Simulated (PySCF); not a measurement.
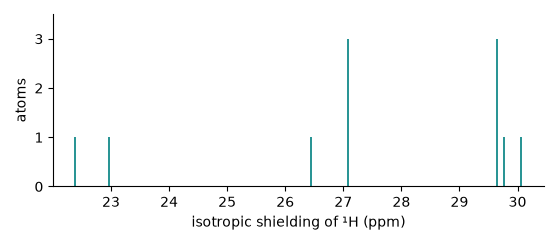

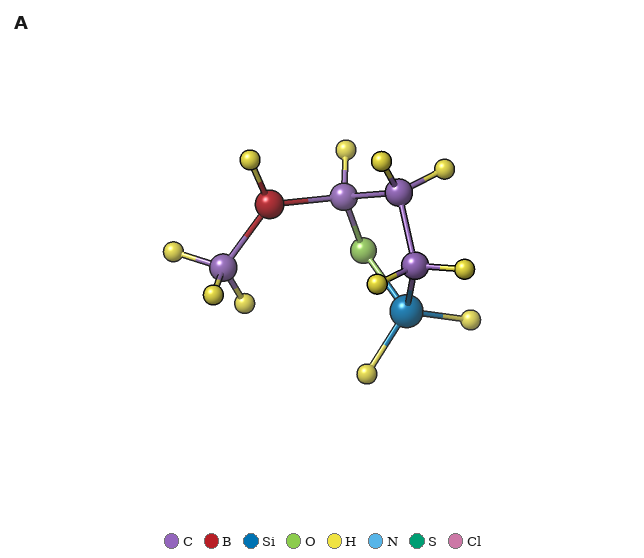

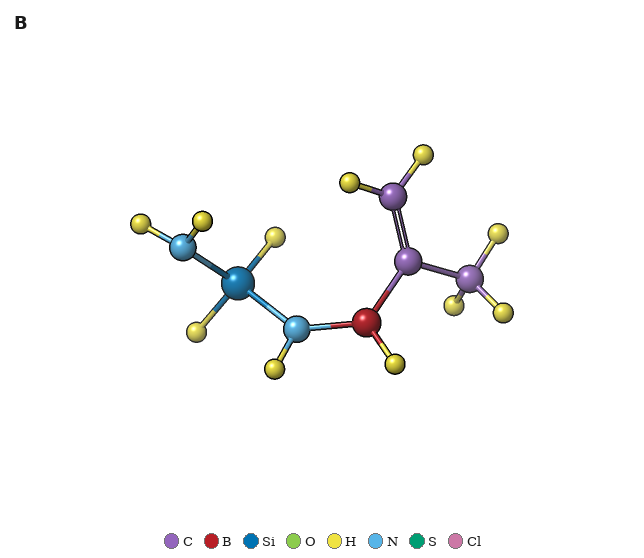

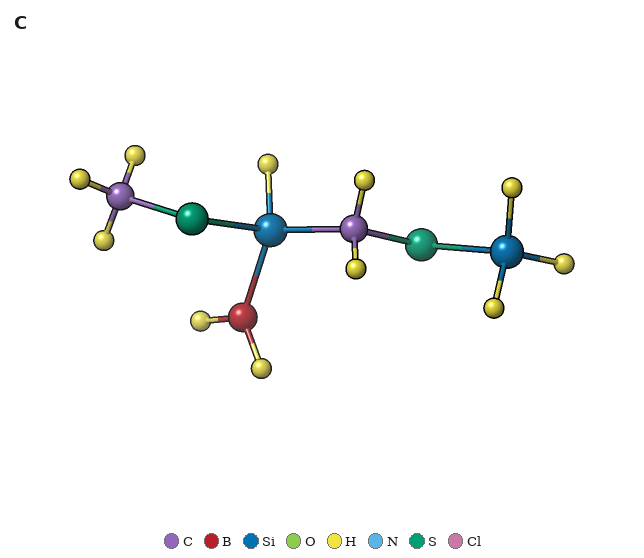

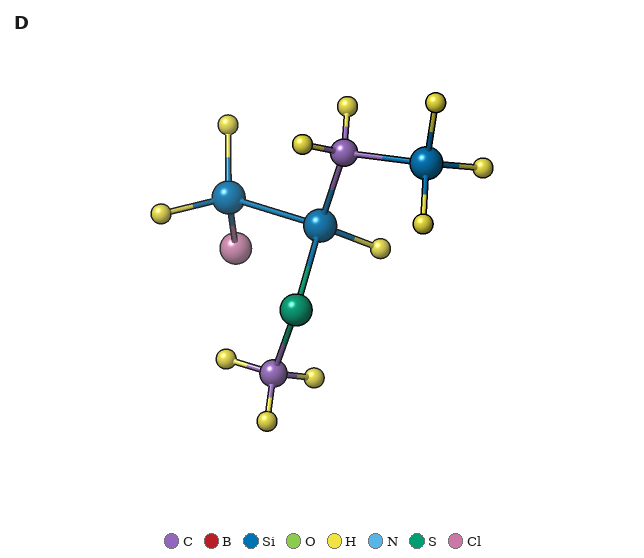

The sticks are computed shieldings of one of the molecules, for one fixed geometry (GFN2-xTB) with near-equal lines merged to their mean. Low shielding means a high chemical shift. Method: GIAO PBE0/pcSseg-1 NMR shielding, non-relativistic, gas phase (PySCF 2.14.0).

Question: Match the spectrum to a structure.

Answer: C, `B[Si@H](CS[SiH3])SC`. Its 11 H atoms give lines at 22.39, 22.97, 26.44, 27.08 (3 atoms), 29.65 (3 atoms), 29.78, 30.06 ppm.

The geometry is semi-empirical. Around B, Si such bond lengths and angles can be off by a tenth of an ångström or more and by several degrees, and values that hang on the shape move with them.

Time and hardware: 4 timed runs behind this (PBE0/pcSseg-1 NMR shielding; inputs of 18 atoms) needed 51 to 74 s of wall time each, on one thread of Arm Neoverse N1. The hosts were shared with other jobs, which can slow a run.
